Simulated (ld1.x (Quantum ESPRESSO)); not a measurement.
# Tungsten: generating and testing a PAW potential, part 2 of 2

Task: generate the file, and judge it by its errors in other configurations, its logarithmic derivatives, its ghosts and its cutoff.

ld1.x (Quantum ESPRESSO) 7.5; LDA (PW92), scalar-relativistic. The steps go on from the part before.

## 3. Testing the new file in other configurations

Input file W.test.in:

```
 &input
   title='W', zed=74., rel=1, dft='PW', iswitch=2,
   config='[Xe] 4f14 5d4 6s1 6p1'
 /
 &test
   file_pseudo='W.UPF', nconf=10,
   configts(1)='4f14 5s2 5p6 5d4 6s1 6p1',
   configts(2)='4f14 5s2 5p6 5d4 6s2 6p0',
   configts(3)='4f14 5s2 5p6 5d4 6s1 6p0',
   configts(4)='4f14 5s2 5p6 5d4 6s0 6p0',
   configts(5)='4f14 5s2 5p6 5d4 6s0 6p2',
   configts(6)='4f14 5s2 5p6 5d2 6s0 6p0',
   configts(7)='4f14 5s2 5p6 5d4 6s0 6p1',
   configts(8)='4f14 5s1 5p6 5d4 6s2 6p0',
   configts(9)='4f14 5s2 5p6 5d4 6s1 6p1', lsdts(9)=1,
   configts(10)='4f14 5s2 5p6 5d4 6s2 6p0', lsdts(10)=1
 /
```

The run is started by

```sh
$ ld1.x < W.test.in > W.test.out
```

W.test.out, the pseudopotential blocks:

```text
     ---------------------- Testing the pseudopotential ----------------------

     W
     scalar relativistic calculation

     atomic number is 74.00   valence charge is 28.00
     dft =SLA  PW   NOGX NOGC   lsd =0 sic =0 latt =0  beta=0.20 tr2=1.0E-14
     mesh =1273 r(mesh) =  99.08072 xmin = -7.00 dx = 0.01250

     n l     nl             e AE (Ry)        e PS (Ry)    De AE-PS (Ry)
     4 3     4F   1(14.00)       -2.57750       -2.57729       -0.00020
     1 0     5S   1( 2.00)       -5.94640       -5.94629       -0.00011
     2 1     5P   1( 6.00)       -3.30677       -3.30668       -0.00009
     3 2     5D   1( 4.00)       -0.44864       -0.44861       -0.00003
     2 0     6S   1( 1.00)       -0.51228       -0.51227       -0.00001
     3 1     6P   1( 1.00)       -0.16546       -0.16546       -0.00000

     eps = 2.3E-15  iter = 11

     Etot =  -32265.853634 Ry,  -16132.926817 Ha, -438999.302891 eV
     Etotps = -1290.035902 Ry,    -645.017951 Ha,  -17551.832596 eV

     Ekin =    1283.920652 Ry,     641.960326 Ha,   17468.630389 eV
     Encl =   -2641.814890 Ry,   -1320.907445 Ha,  -35943.722679 eV
     Ehrt =     694.291436 Ry,     347.145718 Ha,    9446.316221 eV
     Ecxc =    -626.433100 Ry,    -313.216550 Ha,   -8523.056526 eV
     (Ecc =      -1.776791 Ry,      -0.888396 Ha,     -24.174473 eV)

     ---------------------- End of pseudopotential test ----------------------

     ---------------------- Testing the pseudopotential ----------------------

     W
     [...]
     n l     nl             e AE (Ry)        e PS (Ry)    De AE-PS (Ry)
     4 3     4F   1(14.00)       -2.45937       -2.45904       -0.00032
     1 0     5S   1( 2.00)       -5.82830       -5.82824       -0.00007
     2 1     5P   1( 6.00)       -3.18880       -3.18877       -0.00003
     3 2     5D   1( 4.00)       -0.34392       -0.34393        0.00001
     2 0     6S   1( 2.00)       -0.43387       -0.43387       -0.00000
     3 1     6P   1( 0.00)       -0.10752       -0.10752       -0.00000

     eps = 4.7E-15  iter = 22

     Etot =  -32266.189607 Ry,  -16133.094803 Ha, -439003.874037 eV
     Etotps = -1290.371962 Ry,    -645.185981 Ha,  -17556.404931 eV
     dEtot_ae =      -0.335973 Ry
     dEtot_ps =      -0.336060 Ry,   Delta E=       0.000087 Ry

     [...]
     ---------------------- End of pseudopotential test ----------------------

     ---------------------- Testing the pseudopotential ----------------------

     W
     [...]
     n l     nl             e AE (Ry)        e PS (Ry)    De AE-PS (Ry)
     4 3     4F   1(14.00)       -3.01580       -3.01570       -0.00010
     1 0     5S   1( 2.00)       -6.38470       -6.38452       -0.00018
     2 1     5P   1( 6.00)       -3.74601       -3.74585       -0.00015
     3 2     5D   1( 4.00)       -0.88164       -0.88157       -0.00007
     2 0     6S   1( 1.00)       -0.91714       -0.91711       -0.00003
     3 1     6P   1( 0.00)       -0.51389       -0.51388       -0.00001

     eps = 7.3E-16  iter = 17

     Etot =  -32265.518907 Ry,  -16132.759454 Ha, -438994.748703 eV
     Etotps = -1289.701046 Ry,    -644.850523 Ha,  -17547.276653 eV
     dEtot_ae =       0.334727 Ry
     dEtot_ps =       0.334856 Ry,   Delta E=      -0.000129 Ry

     [...]
     ---------------------- End of pseudopotential test ----------------------

     ---------------------- Testing the pseudopotential ----------------------

     W
     [...]
     n l     nl             e AE (Ry)        e PS (Ry)    De AE-PS (Ry)
     4 3     4F   1(14.00)       -3.65219       -3.65220        0.00001
     1 0     5S   1( 2.00)       -7.01958       -7.01910       -0.00048
     2 1     5P   1( 6.00)       -4.37973       -4.37929       -0.00044
     3 2     5D   1( 4.00)       -1.48444       -1.48418       -0.00026
     2 0     6S   1( 0.00)       -1.44326       -1.44312       -0.00014
     3 1     6P   1( 0.00)       -0.96766       -0.96758       -0.00008

     eps = 4.0E-15  iter = 19

     Etot =  -32264.341576 Ry,  -16132.170788 Ha, -438978.730305 eV
     Etotps = -1288.523416 Ry,    -644.261708 Ha,  -17531.254178 eV
     dEtot_ae =       1.512057 Ry
     dEtot_ps =       1.512486 Ry,   Delta E=      -0.000429 Ry

     [...]
     ---------------------- End of pseudopotential test ----------------------

     ---------------------- Testing the pseudopotential ----------------------

     W
     [...]
     n l     nl             e AE (Ry)        e PS (Ry)    De AE-PS (Ry)
     4 3     4F   1(14.00)       -2.68428       -2.68421       -0.00008
     1 0     5S   1( 2.00)       -6.05298       -6.05280       -0.00018
     2 1     5P   1( 6.00)       -3.41281       -3.41265       -0.00016
     3 2     5D   1( 4.00)       -0.54095       -0.54087       -0.00008
     2 0     6S   1( 0.00)       -0.57812       -0.57809       -0.00003
     3 1     6P   1( 2.00)       -0.21026       -0.21025       -0.00001

     eps = 2.1E-16  iter = 15

     Etot =  -32265.496215 Ry,  -16132.748108 Ha, -438994.439963 eV
     Etotps = -1289.678434 Ry,    -644.839217 Ha,  -17546.969007 eV
     dEtot_ae =       0.357419 Ry
     dEtot_ps =       0.357467 Ry,   Delta E=      -0.000049 Ry

     [...]
     ---------------------- End of pseudopotential test ----------------------

     ---------------------- Testing the pseudopotential ----------------------

     W
     [...]
     n l     nl             e AE (Ry)        e PS (Ry)    De AE-PS (Ry)
     4 3     4F   1(14.00)       -5.66781       -5.66500       -0.00281
     1 0     5S   1( 2.00)       -9.00211       -9.00128       -0.00083
     2 1     5P   1( 6.00)       -6.31536       -6.31465       -0.00071
     3 2     5D   1( 2.00)       -3.22229       -3.22210       -0.00019
     2 0     6S   1( 0.00)       -2.82715       -2.82617       -0.00098
     3 1     6P   1( 0.00)       -2.17186       -2.17128       -0.00058

     eps = 9.6E-15  iter = 19

     Etot =  -32259.692865 Ry,  -16129.846432 Ha, -438915.481359 eV
     Etotps = -1283.874564 Ry,    -641.937282 Ha,  -17468.003330 eV
     dEtot_ae =       6.160769 Ry
     dEtot_ps =       6.161337 Ry,   Delta E=      -0.000568 Ry

     [...]
     ---------------------- End of pseudopotential test ----------------------

     ---------------------- Testing the pseudopotential ----------------------

     W
     [...]
     n l     nl             e AE (Ry)        e PS (Ry)    De AE-PS (Ry)
     4 3     4F   1(14.00)       -3.12581       -3.12585        0.00004
     1 0     5S   1( 2.00)       -6.49427       -6.49401       -0.00026
     2 1     5P   1( 6.00)       -3.85454       -3.85430       -0.00024
     3 2     5D   1( 4.00)       -0.97551       -0.97537       -0.00013
     2 0     6S   1( 0.00)       -0.98565       -0.98559       -0.00006
     3 1     6P   1( 1.00)       -0.57120       -0.57117       -0.00003

     eps = 8.1E-15  iter = 20

     Etot =  -32265.110676 Ry,  -16132.555338 Ha, -438989.194441 eV
     Etotps = -1289.292774 Ry,    -644.646387 Ha,  -17541.721834 eV
     dEtot_ae =       0.742957 Ry
     dEtot_ps =       0.743127 Ry,   Delta E=      -0.000170 Ry

     [...]
     ---------------------- End of pseudopotential test ----------------------

     ---------------------- Testing the pseudopotential ----------------------

     W
     [...]
     n l     nl             e AE (Ry)        e PS (Ry)    De AE-PS (Ry)
     4 3     4F   1(14.00)       -3.52543       -3.52160       -0.00383
     1 0     5S   1( 1.00)       -6.80826       -6.81010        0.00184
     2 1     5P   1( 6.00)       -4.11524       -4.11656        0.00132
     3 2     5D   1( 4.00)       -1.10533       -1.10577        0.00044
     2 0     6S   1( 2.00)       -1.00944       -1.00911       -0.00033
     3 1     6P   1( 0.00)       -0.56551       -0.56564        0.00013

     eps = 6.4E-15  iter = 18

     Etot =  -32259.890706 Ry,  -16129.945353 Ha, -438918.173130 eV
     Etotps = -1284.068209 Ry,    -642.034104 Ha,  -17470.637998 eV
     dEtot_ae =       5.962927 Ry
     dEtot_ps =       5.967693 Ry,   Delta E=      -0.004765 Ry

     [...]
     ---------------------- End of pseudopotential test ----------------------

     ---------------------- Testing the pseudopotential ----------------------

     W
     [...]
     n l     nl             e AE (Ry)        e PS (Ry)    De AE-PS (Ry)
     4 3     4F   1( 7.00)       -2.55079       -2.54995       -0.00085
     1 0     5S   1( 1.00)       -5.95985       -5.95962       -0.00024
     2 1     5P   1( 3.00)       -3.33566       -3.33550       -0.00016
     3 2     5D   1( 4.00)       -0.49986       -0.49980       -0.00006
     2 0     6S   1( 1.00)       -0.55897       -0.55897       -0.00000
     3 1     6P   1( 1.00)       -0.19252       -0.19252        0.00000
     4 3     4F   2( 7.00)       -2.52009       -2.51943       -0.00066
     1 0     5S   2( 1.00)       -5.84746       -5.84707       -0.00039
     2 1     5P   2( 3.00)       -3.18839       -3.18812       -0.00027
     3 2     5D   2( 0.00)       -0.29557       -0.29549       -0.00008
     2 0     6S   2( 0.00)       -0.36476       -0.36473       -0.00003
     3 1     6P   2( 0.00)       -0.07261       -0.07260       -0.00001

     eps = 2.0E-15  iter = 22

     Etot =  -32266.121225 Ry,  -16133.060612 Ha, -439002.943650 eV
     Etotps = -1290.303653 Ry,    -645.151827 Ha,  -17555.475542 eV
     dEtot_ae =      -0.267591 Ry
     dEtot_ps =      -0.267752 Ry,   Delta E=       0.000161 Ry

     [...]
     ---------------------- End of pseudopotential test ----------------------

     ---------------------- Testing the pseudopotential ----------------------

     W
     [...]
     n l     nl             e AE (Ry)        e PS (Ry)    De AE-PS (Ry)
     4 3     4F   1( 7.00)       -2.44847       -2.44760       -0.00086
     1 0     5S   1( 1.00)       -5.85530       -5.85504       -0.00025
     2 1     5P   1( 3.00)       -3.23040       -3.23023       -0.00017
     3 2     5D   1( 4.00)       -0.39817       -0.39814       -0.00004
     2 0     6S   1( 1.00)       -0.47044       -0.47046        0.00002
     3 1     6P   1( 0.00)       -0.12346       -0.12348        0.00001
     4 3     4F   2( 7.00)       -2.42114       -2.42043       -0.00071
     1 0     5S   2( 1.00)       -5.75118       -5.75083       -0.00035
     2 1     5P   2( 3.00)       -3.09615       -3.09593       -0.00023
     3 2     5D   2( 0.00)       -0.24698       -0.24695       -0.00003
     2 0     6S   2( 1.00)       -0.37358       -0.37355       -0.00003
     3 1     6P   2( 0.00)       -0.08414       -0.08413       -0.00001

     eps = 9.6E-15  iter = 21

     Etot =  -32266.339840 Ry,  -16133.169920 Ha, -439005.918070 eV
     Etotps = -1290.522248 Ry,    -645.261124 Ha,  -17558.449677 eV
     dEtot_ae =      -0.486207 Ry
     dEtot_ps =      -0.486346 Ry,   Delta E=       0.000140 Ry

     [...]
     ---------------------- End of pseudopotential test ----------------------
```

Excitation and ionisation energies from 4f14 5s2 5p6 5d4 6s1 6p1, with the error of the potential. Spin-polarised rows fill open shells by Hund's rule and count from the unpolarised reference.

```tsv
valence configuration	charge	ΔE all-electron (eV)	error AE − PS (meV)
4f14 5s2 5p6 5d4 6s2 6p0	0	-4.571	+1.2
4f14 5s2 5p6 5d4 6s1 6p0	+1	4.554	-1.8
4f14 5s2 5p6 5d4 6s0 6p0	+2	20.573	-5.8
4f14 5s2 5p6 5d4 6s0 6p2	0	4.863	-0.7
4f14 5s2 5p6 5d2 6s0 6p0	+4	83.822	-7.7
4f14 5s2 5p6 5d4 6s0 6p1	+1	10.108	-2.3
4f14 5s1 5p6 5d4 6s2 6p0	+1	81.130	-65
4f14 5s2 5p6 5d4 6s1 6p1 (spin-polarised)	0	-3.641	+2.2
4f14 5s2 5p6 5d4 6s2 6p0 (spin-polarised)	0	-6.615	+1.9
```

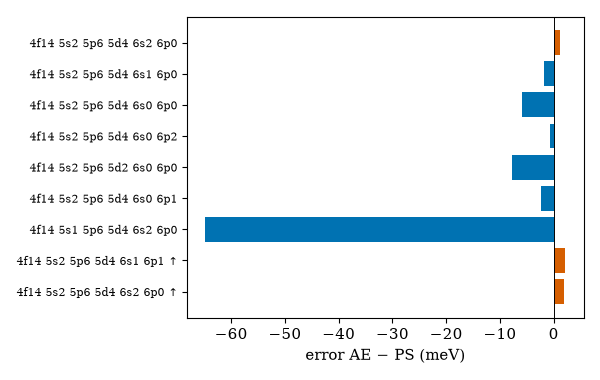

Error of the potential in each test configuration; ↑ marks spin-polarised tests.

## 4. Scattering by logarithmic derivatives

Taken from the files of the generation run. The phase is arctan(r·u′/u) with u = r·R, unwrapped, with energies in Ry. A pole is an energy at which the radial function vanishes at the test radius. The pseudo phase is shifted by a multiple of π to meet the all-electron one at the reference energy. Levels narrower than the energy grid can be missing from the poles. Left out: s, where the overlap operator is not positive , so their phases aren't trusted. The last column is the largest difference on the grid between −1 and +1 Ry.

| channel | radius (bohr) | reference (Ry) | poles AE | poles PS | window around the reference with phases within 0.05 rad (Ry) | largest difference near zero (rad) |
| --- | --- | --- | --- | --- | --- | --- |
| p | 2.59 | -0.17 | -3.20, 4.00 | -3.20, 4.02 | the whole range | 0.000 |
| d | 2.59 | -0.45 | 0.21 | 0.20 | the whole range | 0.003 |
| f | 2.59 | -2.58 | -2.58, 3.83 | -2.58, 3.84 | the whole range | 0.000 |

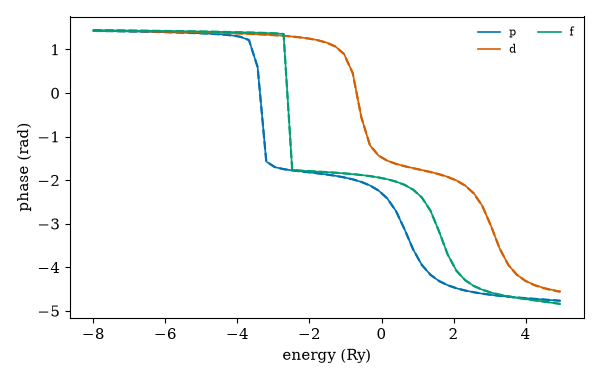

All-electron (solid) and pseudo (dashed) phases against energy.

## 5. Plane-wave convergence, by spherical Bessel functions

This step uses the generator's waves and projectors in a separate script. Basis: spherical Bessel functions vanishing at 20 bohr, q² up to the cutoff; potential fixed at the reference.

No cutoffs are read. The overlap operator is not positive in s (lowest eigenvalue -0.681), so the test is not defined there. The ghost test is not conclusive.

## 6. Outcome

What follows sums up all 2 parts.

| quantity | value |
| --- | --- |
| cutoffs | not determined |
| bound ghosts | not determined |
| largest test error (AE − PS), unpolarised tests | -65 meV, for 4f14 5s1 5p6 5d4 6s2 6p0 |
| largest phase difference near zero energy, channels read | 0.003 rad |
| lowest eigenvalue of the overlap (Bessel basis) | -0.681 (s) |
| density cutoff estimated by the generator | 759 Ry |

The overlap operator is not positive definite in s, so a plane-wave run would break down once the basis is large enough. By total energies transferability is fair: the largest error is 65 meV on 81.1 eV, for 4f14 5s1 5p6 5d4 6s2 6p0. That test lies far up in energy; among those under 40 eV, nearer to bonding, the largest error is 5.8 meV. No cutoffs are read. Ghosts could not be judged. Near zero energy the phases of the channels with partial waves that could be evaluated agree within 0.003 rad. These are tests on the free atom; a crystal test is still owed.

Run time: the run behind this needed 3.6 s of wall time on one thread of Arm Neoverse V1. The machine was shared with other jobs.
